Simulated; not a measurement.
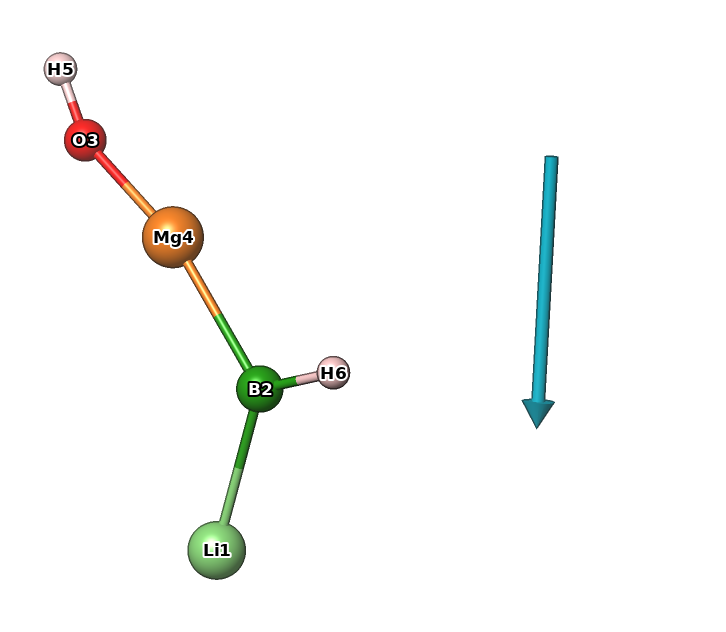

The arrow beside the molecule shows the direction of the dipole moment, from the negative to the positive end (its length means nothing). The geometry was computed by an optimisation with PBE0-D4/def2-TZVP. No frequency run is at hand to confirm it as a minimum. Method: RKS PBE0-D4/def2-TZVP.

### How large is the dipole moment?

5.21 D; it points from the side of H5 to the side of Li1 (the outermost atoms at the two ends).

The PBE0-D4/def2-TZVP run behind this (6 atoms in its input) took 29 s of wall time on 2 threads of Arm Neoverse V2. The host was shared, and the program was a development build.
